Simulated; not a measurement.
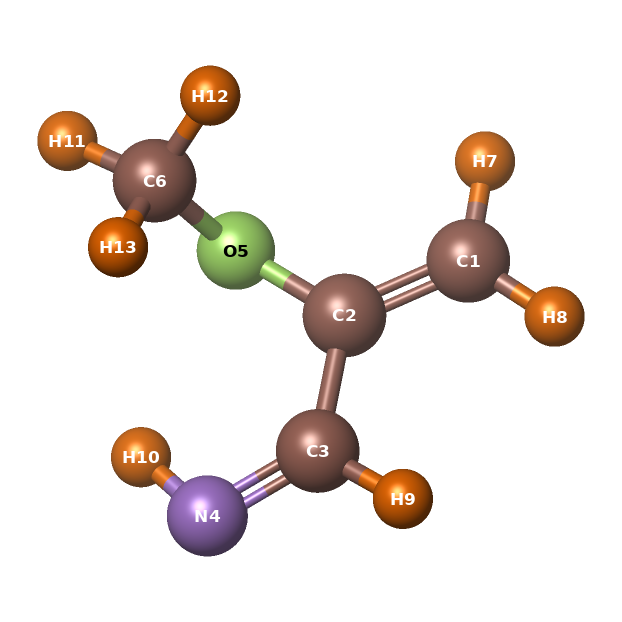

Atoms carry their numbers in the input. Computed geometry: PBE-D4/def2-SVP optimisation. No frequency run is at hand to confirm it as a minimum.

Which atoms are bonded, and how long are the bonds?

```csv
bond,length (Å),order
C1–C2,1.352,double
C1–H7,1.100,single
C1–H8,1.100,single
C2–C3,1.484,single
C2–O5,1.377,single
C3–N4,1.284,double
C3–H9,1.112,single
N4–H10,1.041,single
O5–C6,1.427,single
C6–H11,1.107,single
C6–H12,1.113,single
C6–H13,1.113,single
```

Timing: the run behind this (13 atoms in its input) needed 12 s (wall time) on 4 threads of Arm Neoverse V1. The host was shared, and the program was a development build.
